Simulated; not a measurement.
Ligand exchange: Sn(CH3)4 + SiCl4 → Sn(CH3)3Cl + Si(CH3)Cl3

Species: Sn(CH3)4 (tetramethyltin), singlet; SiCl4 `Cl[Si](Cl)(Cl)Cl`, singlet; Sn(CH3)3Cl (trimethyltin chloride), singlet; Si(CH3)Cl3 (methyltrichlorosilane), singlet. The partners trade CH3 for Cl: Sn–CH3 and Si–Cl bonds give way to Sn–Cl and Si–CH3.

Shapes, held fixed at every level: PBE0-D4/def2-TZVP. Programs: an electronic-structure code. Electronic energies: no zero-point or thermal term.

```json
{"level": "HF/def2-SVP", "kind": "Hartree–Fock", "ΔE (kJ/mol)": "-84.3", "less CCSD(T)/def2-TZVPP": "-27.6"}
{"level": "PBE-D4/def2-TZVPP", "kind": "GGA", "ΔE (kJ/mol)": "-59.9", "less CCSD(T)/def2-TZVPP": "-3.2"}
{"level": "r2SCAN0-D4/def2-TZVPP", "kind": "global hybrid", "ΔE (kJ/mol)": "-65.5", "less CCSD(T)/def2-TZVPP": "-8.8"}
{"level": "wB97X-V/def2-TZVPP", "kind": "range-separated hybrid", "ΔE (kJ/mol)": "-64.0", "less CCSD(T)/def2-TZVPP": "-7.3"}
{"level": "MP2/def2-TZVPP", "kind": "perturbation theory", "ΔE (kJ/mol)": "-53.8", "less CCSD(T)/def2-TZVPP": "+2.9"}
{"level": "CCSD(T)/def2-SVP", "kind": "coupled cluster or CI", "ΔE (kJ/mol)": "-61.5", "less CCSD(T)/def2-TZVPP": "-4.8"}
{"level": "CCSD(T)/def2-TZVPP", "kind": "coupled cluster or CI", "ΔE (kJ/mol)": "-56.7", "less CCSD(T)/def2-TZVPP": "0.0"}
```

The highest level, CCSD(T)/def2-TZVPP, gives ΔE = -56.7 kJ/mol; the levels span -84.3 to -53.8. The column of differences is taken from that level and isn't an error. No measured value is set beside it here. For atoms past krypton def2 sets carry core potentials with scalar relativity. Correlated rows may include outer-core shells of Sn, which these sets cover unevenly.

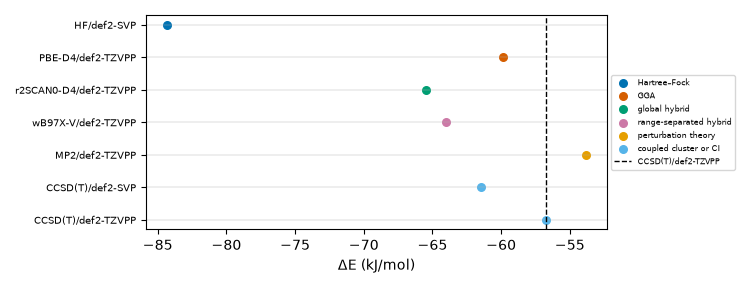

The values of the table, level by level.

Time and hardware: 23 timed runs behind this (inputs of 5 to 17 atoms) took 1.7 s to 2.7 min of wall time each (median 8.5 s), on 2 to 4 threads of AMD EPYC 7R13 (where recorded), plus one NVIDIA H100 GPU for 11 of the runs. Some hosts and some GPUs were shared, and the program was a development build.
